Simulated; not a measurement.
# Hf2N: a trial structure relaxed

Where does Hf2N go from the start given, MgGa2 type (P6_3/mmc, No. 194)?

Computed with an electronic-structure code (DFT PBE, scalar-relativistic, plane waves, PAW, unless a step's input says otherwise).

**1. The system as given**

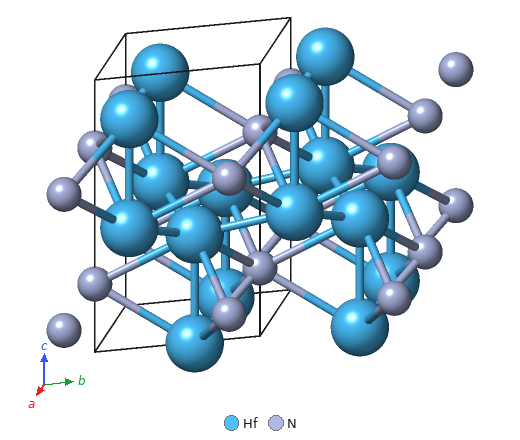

Start, viewed slightly off an axis; hafnium blue, nitrogen light blue. 2×2×1 cells are drawn. Atoms on the faces are drawn again on the opposite ones.

As a file:

```cif
data_structure
_symmetry_space_group_name_H-M 'P6_3/mmc'
_symmetry_Int_Tables_number 194
_cell_length_a 4.0637
_cell_length_b 4.0637
_cell_length_c 6.5329
_cell_angle_alpha 90.000
_cell_angle_beta 90.000
_cell_angle_gamma 120.000
_cell_volume 93.43
loop_
_atom_site_label
_atom_site_type_symbol
_atom_site_symmetry_multiplicity
_atom_site_Wyckoff_symbol
_atom_site_fract_x
_atom_site_fract_y
_atom_site_fract_z
_atom_site_occupancy
Hf1 Hf 4 f 0.33333 0.66667 0.45000 1
N1 N 2 b 0.00000 0.00000 0.25000 1
```

**2. Quick check of gap, pressure and forces**

Contents of input.yaml:

```yaml
crystal:
  lattice:
    - [4.0636532451, 0.0, 0.0]
    - [-2.0318266226, 3.5192269425, 0.0]
    - [0.0, 0.0, 6.5329086414]
  atoms:
    - { symbol: Hf, position: [0.3333333333, 0.6666666667, 0.45] }
    - { symbol: Hf, position: [0.6666666667, 0.3333333333, 0.95] }
    - { symbol: Hf, position: [0.3333333333, 0.6666666667, 0.05] }
    - { symbol: Hf, position: [0.6666666667, 0.3333333333, 0.55] }
    - { symbol: "N", position: [0.0, 0.0, 0.25] }
    - { symbol: "N", position: [0.0, 0.0, 0.75] }
basis:
  ecutwfc: 420
kpoints:
  mp_grid: { grid: [6, 6, 4] }
hamiltonian:
  xc: pbe
scf:
  occupations: { method: gaussian, width: 0.1 }
  lower_state_search: "off"
output:
  forces: true
  stress: true
  eigenvalues: true
```

Run with:

```bash
dft run input.yaml --threads 1 --pin off --max-ram 2560MiB --backend cpu --events-out ev --progress --plain --runs-dir out
```

Log, cut to the lines that bear on the results:

```text
Warning: RAYON_NUM_THREADS=1 ignored (pool sized by the plan → 1); use --threads N
[...]
Pseudopotentials: kind: paw
Pseudopotential: Hf, paw, valence charge 26, recommended cutoff 420 eV (normal), Hf.paw
Pseudopotential: N, paw, valence charge 5, recommended cutoff 420 eV (normal), N.paw
Functional definition: PBE
[...]
Crystal: 6 atoms, lattice volume = 93.427 Å³
Basis set: ecut = 420 eV, 1809 PW (Γ), exchange–correlation on 60×60×90 points (8 copies of the dense FFT grid, shifted against one another)
Bands: 69, of which v1, the nominal top of the filled ones, is band 57 counted from 1 (56 counted from 0)
Symmetry: 24 space group operations
Space group: P63/mmc (ITA 194), of the structure as read, at distance tolerance 4.5e-5 Å
[...]
SCF converged after 9 iterations
Free energy (F): -63638.211703 eV
[...]
E sigma→0 (E₀):  -63638.188342 eV
Entropy (-TS):   -0.046722 eV (-7.787 meV/atom)
Fermi energy:    20.336831 eV
[...]
--- Forces (eV/Å), atoms counted from 1 ---
  atom   1  Hf     0.00000000     0.00000000    -0.22739944
  atom   2  Hf    -0.00000000    -0.00000000    -0.22739944
  atom   3  Hf     0.00000000     0.00000000     0.22739944
  atom   4  Hf    -0.00000000    -0.00000000     0.22739944
  atom   5  N     -0.00000000    -0.00000000     0.00000000
  atom   6  N      0.00000000     0.00000000    -0.00000000
[...]
--- Stress (GPa, compression-positive) ---
       23.812550       0.000000      -0.000000
        0.000000      23.812550      -0.000000
       -0.000000      -0.000000       4.836044
  P = ⅓ Tr σ = 17.4870 GPa (174.870 kbar)
--- Band table (eV; the first three rows and the last of 21) ---
[...]
```

Wall time 4.9 s (1 thread of Intel Xeon 6975P-C (Granite Rapids), shared host); peak memory 0.46 GiB.

The probe gives pressure 17.5 GPa, largest force 0.23 eV/Å, gap on this mesh none (metal). With stress or forces this large, a rough relaxation on a coarse mesh goes ahead of the careful one.

(Part 1 of 3 ends here.)
